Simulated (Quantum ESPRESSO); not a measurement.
# GeI₂: electron bands

A single layer of GeI₂ with a hexagonal cell, 3.5 Å from its lowest to its highest nuclei, with a = 4.297 Å in the plane. These bands were calculated in Quantum ESPRESSO with the PBE functional (a plane-wave cutoff of 1578 eV). Dots are the computed points. Zero is the top of the valence band.

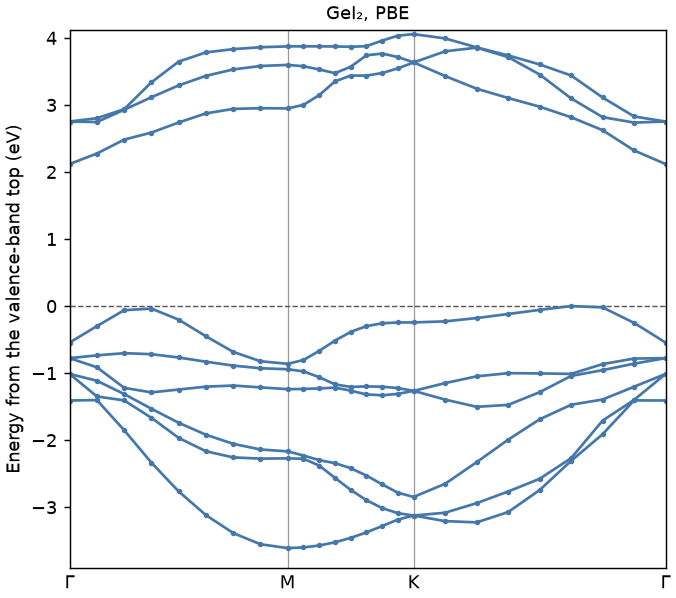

## Questions

1. Where on the path does the valence band peak?
2. Where does the lowest empty state lie?
3. Is the gap on this path direct, and how large is it?

## Answers

1. Between Γ and K (about 38 % of the way from Γ).
2. At Γ.
3. Indirect, 2.12 eV; the smallest vertical gap is 2.54 eV.

PBE as a rule gives too small a gap, so the measured one is probably larger. Spin–orbit coupling is left out.

Wall times in the study that this comes from, which may hold more runs than are used here (Quantum ESPRESSO's pw.x, PBE, GeI2, 3 atoms, cutoff 116 Ry), all on 8 MPI ranks of Arm Neoverse V1, shared host:

| run | k-mesh | wall time |
| --- | --- | --- |
| SCF | 9×9×1 | 66 s |
| bands at fixed density | – | 29 s |

Each time is that of one step. Some steps read the files of earlier runs, which need not all be listed here.

[This study's Quantum ESPRESSO runs used version 7.5.]
